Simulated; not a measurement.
# B₆H₆S: one change and its effect

System: B₆H₆S.
Method of run 1: RHF/def2-TZVP.

The geometry comes from this level: PBE0-D4/def2-SVP. Text and figures count atoms from 1; the logs count them from 0 in places.

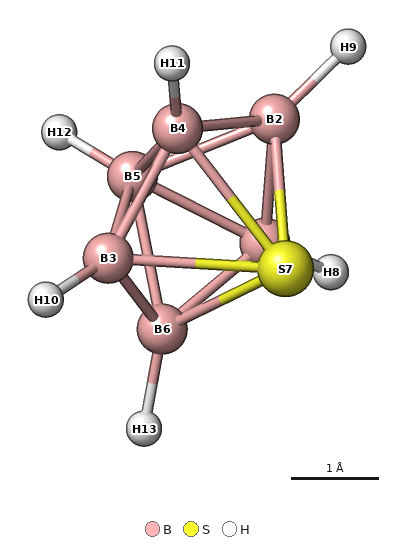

The structure (ball-and-stick view, seen at a tilt; atoms are numbered from 1 in the order of the input). Bond lengths as drawn: B–B 1.70 to 1.80 Å, B–H 1.20 Å and B–S 2.04 Å.

### Input, run 1
```yaml
crystal:
  periodic: [false, false, false]
  atoms:
    - {symbol: B, position_ang: [-0.831480, -1.175749, 0.123234]}
    - {symbol: B, position_ang: [-1.000896, 0.261168, 1.009277]}
    - {symbol: B, position_ang: [1.016939, 0.623159, -0.816079]}
    - {symbol: B, position_ang: [0.141534, 1.372955, 0.428824]}
    - {symbol: B, position_ang: [0.658257, -0.330560, 0.661979]}
    - {symbol: B, position_ang: [0.415534, -0.952032, -1.004929]}
    - {symbol: S, position_ang: [-1.013390, 0.509233, -1.019375]}
    - {symbol: H, position_ang: [-1.588648, -2.102332, 0.149524]}
    - {symbol: H, position_ang: [-1.896888, 0.512690, 1.761928]}
    - {symbol: H, position_ang: [1.776420, 1.171828, -1.560845]}
    - {symbol: H, position_ang: [0.183013, 2.536767, 0.705186]}
    - {symbol: H, position_ang: [1.457590, -0.732211, 1.466022]}
    - {symbol: H, position_ang: [0.682016, -1.694925, -1.904735]}
basis:
  gaussian: {orbitals: def2-TZVP, initial_orbitals: start.molden}
hamiltonian: {xc: hf}
scf: {omitted_lower_state_checks: [starts]}
output: {orbitals: {seedname: orbitals}}
```

Launched with:
```bash
dft run in.yaml --threads 4 --pin off --events-out ev --progress --plain --max-ram 4787MiB
```

Hardware: 4 threads of Arm Neoverse V1, 23 GiB of memory available, shared host.

### Output (run 1)
```
Functional definition: HF
  exchange = exact_x
  correlation = 0
these checks for a lower state are left out or cut short: starts
1936 factors; their error is unknown
mean field evaluation 1: about -14942.0648 eV, gradient 3.0e1 eV
mean field evaluation 2: about -14942.8873 eV, gradient 9.1e-1 eV
mean field evaluation 4: about -14943.0219 eV, gradient 3.5e-1 eV
mean field -14943.02208210 eV, -549.1459327728 hartree, gradient 1.4e-5 eV, S^2 0.000000; 0 other end points of the search recorded, 0 dependent functions left out
reference -14943.02208210 eV, -549.1459327728 hartree; 26, 26 occupied and 233, 233 virtual orbitals, 1936 factors
Total energy: -14943.02208210 eV, -549.1459327728 hartree
Checks for a lower state left out: starts
```

The input of run 2 differs as follows (lines with − go, lines with + come):
```diff
-  gaussian: {orbitals: def2-TZVP, initial_orbitals: start.molden}
+  gaussian: {orbitals: STO-3G}
```

How does run 2 compare with run 1?

The total energy of run 2 is 3915.4 kcal/mol higher, which measures the change of settings and not a stability. The HOMO goes from −10.55 to −9.31 eV. The LUMO goes from 2.19 to 6.30 eV. The basis functions go from 259 to 45.

### Output (run 2)
```
Functional definition: HF
  exchange = exact_x
  correlation = 0
these checks for a lower state are left out or cut short: starts
589 factors; integrals over basis functions are off by at most 1.2e-4 eV
mean field evaluation 1: about -14769.9606 eV, gradient 2.6e1 eV
mean field evaluation 2: about -14770.1214 eV, gradient 2.6e1 eV
mean field evaluation 4: about -14773.2275 eV, gradient 1.1e0 eV
mean field evaluation 8: about -14773.2323 eV, gradient 2.7e-5 eV
mean field -14773.23226741 eV, -542.9062721710 hartree, gradient 5.0e-5 eV, S^2 0.000000; 0 other end points of the search recorded, 0 dependent functions left out
reference -14773.23226741 eV, -542.9062721710 hartree; 26, 26 occupied and 19, 19 virtual orbitals, 589 factors
Total energy: -14773.23226741 eV, -542.9062721710 hartree
Checks for a lower state left out: starts
```

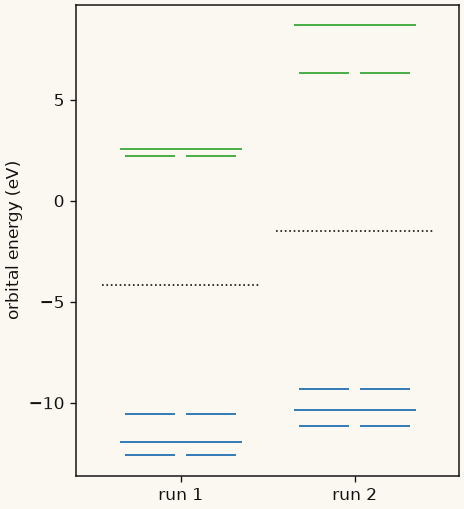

The five highest filled and three lowest empty orbital energies of the two runs; the dotted lines part filled from empty levels. The HOMO–LUMO gap is 12.74 eV in run 1 and 15.61 eV in run 2.

### The two runs side by side

```csv
quantity,run 1,run 2
outcome,converged,converged
total energy (hartree),−549.145933,−542.906272
HOMO (eV),−10.55,−9.31
LUMO (eV),2.19,6.30
basis functions,259,45
```

Time and hardware: of two timed runs behind this (inputs of 13 atoms), the shorter took 0.25 s of wall time and the longer 2.5 s, on 4 threads of Arm Neoverse V1. The machines were shared with other jobs. The program was a development build.
